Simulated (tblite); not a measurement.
**Run report: ZnN$_{4}$H$_{12}$ (charge +2), single-point calculation**

ZnN$_{4}$H$_{12}$, charge +2, computed with GFN1-xTB, R-SCC (tblite 0.8.0).

The geometry comes from this level: GFN2-xTB.

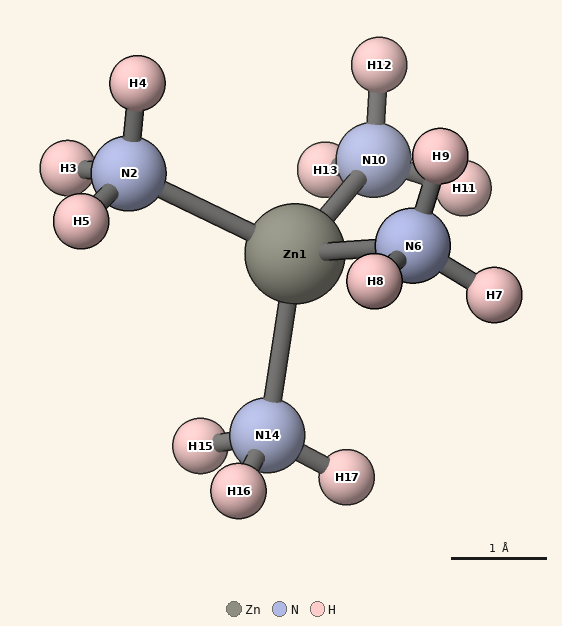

The structure (ball-and-stick view, seen at a tilt; atoms are numbered from 1 in the order of the input). Sticks mark near contacts. Bond lengths as drawn: H–N 1.02 Å and N–Zn 2.01 Å.

## Results in brief

| quantity | value |
| --- | --- |
| outcome | converged |
| total energy | −19.199234 hartree |
| basis functions | 44 |
| largest force | 0.574 eV/Å |
| HOMO | −21.58 eV |
| LUMO | −14.62 eV |
| hardware | 1 thread of Intel Xeon @ 2.90GHz (Ice Lake), 192 GiB of memory available, shared host |
| peak memory | 0.11 GiB |

## Remarks

Settings noted for this run: mixer_damping.

## Input (job.py)
```python
import json
import numpy as np
from tblite.interface import Calculator
from tblite.interface import symbols_to_numbers

geometry = """
Zn    -0.000030    -0.005860     0.005680
N     -0.002420    -0.016120     2.019200
H     -0.937020     0.055800     2.419000
H      0.528540     0.752130     2.426640
H      0.398840    -0.865340     2.414130
N      1.894620     0.011380    -0.671430
H      1.956630    -0.104960    -1.682040
H      2.471700    -0.729380    -0.275540
H      2.386450     0.879660    -0.465790
N     -0.942210     1.644030    -0.660420
H     -0.859740     1.772710    -1.667690
H     -0.582430     2.502140    -0.245230
H     -1.942370     1.646000    -0.465770
N     -0.950030    -1.642020    -0.683660
H     -1.880750    -1.761620    -0.286480
H     -0.455430    -2.511070    -0.487010
H     -1.084360    -1.627480    -1.693580
"""
lines = [l.split() for l in geometry.strip().splitlines()]
symbols = [l[0] for l in lines]
numbers = np.array(symbols_to_numbers(symbols))
positions = np.array([l[1:4] for l in lines], float) / 0.52917721

xtb = Calculator("GFN1-xTB", numbers, positions, charge=2, uhf=0)
xtb.set("max-iter", 100)
xtb.set("mixer-damping", 0.8)
wfn = xtb.singlepoint()

print(f"total energy: {wfn.get('energy') * 27.211386:.8f} eV")
eps = np.atleast_2d(wfn.get("orbital-energies")) * 27.211386
occ = np.atleast_2d(wfn.get("orbital-occupations"))
filled = occ.sum(axis=0) if eps.shape[0] == 1 else occ[0]
homo = np.nonzero(filled > 0.5)[0].max()
print("  MO   occupation   energy/eV")
for i in range(max(0, homo - 4), min(eps.shape[1], homo + 5)):
    print(f"{i + 1:4d} {filled[i]:10.4f} {eps[0, i]:12.4f}")
mu = wfn.get("dipole") * 2.541746
print(f"dipole: {np.linalg.norm(mu):.4f} D, components " + " ".join(f"{c:.4f}" for c in mu))
q = wfn.get("charges")
print("Charges:", " ".join(f"{s}{i + 1}={c:+.4f}" for i, (s, c) in enumerate(zip(symbols, q))))
out = {k: np.asarray(wfn.get(k)).tolist() for k in ("energy", "gradient", "charges", "dipole", "orbital-energies", "orbital-occupations")}
out.update(symbols=symbols, positions=(positions * 0.529177210903).tolist())
json.dump(out, open("results.json", "w"))
```

Launched with:
```bash
python job.py
```

## Log
```
------------------------------------------------------------
  cycle        total energy    energy error   density error
------------------------------------------------------------
      1     -18.95995146946  -1.9165957E+01   5.9616846E-01
      2     -18.94260939524   1.7342074E-02   2.8936093E-01
      3     -19.10331671969  -1.6070732E-01   1.6813748E-01
      4     -19.19470754961  -9.1390830E-02   3.6153124E-02
      5     -19.19922970260  -4.5221530E-03   2.5271514E-03
      6     -19.19922967916   2.3436158E-08   1.4531463E-03
      7     -19.19923382474  -4.1455789E-06   3.0103361E-04
      8     -19.19923424294  -4.1819348E-07   5.6641681E-05
      9     -19.19923425718  -1.4248645E-08   1.4547702E-05
------------------------------------------------------------

 total:                                   0.009 sec
total energy: -522.43777428 eV
  MO   occupation   energy/eV
  12     2.0000     -24.0142
  13     2.0000     -23.6596
  14     2.0000     -21.5836
  15     2.0000     -21.5827
  16     2.0000     -21.5800
  17     0.0000     -14.6175
  18     0.0000     -12.9058
  19     0.0000     -12.9047
  20     0.0000     -12.9042
dipole: 0.0061 D, components 0.0025 -0.0038 -0.0041
Charges: Zn1=+0.7439 N2=-0.4829 H3=+0.2658 H4=+0.2659 H5=+0.2658 N6=-0.4833 H7=+0.2654 H8=+0.2660 H9=+0.2657 N10=-0.4836 H11=+0.2655 H12=+0.2654 H13=+0.2660 N14=-0.4831 H15=+0.2658 H16=+0.2661 H17=+0.2655
```

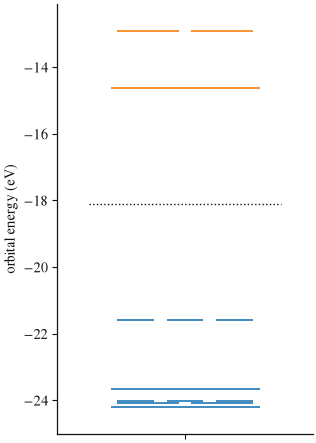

Orbital energies near the frontier; the dotted line parts filled from empty levels, and levels within 0.02 eV of each other stand side by side. Highest filled −21.58 eV, lowest empty −14.62 eV, 6.96 eV apart.

Time and hardware: the tblite run behind this (17 atoms in its input) took 0.16 s of wall time on one thread of Intel Xeon Platinum 8375C (Ice Lake). The machine was shared with other jobs, which can slow a run.
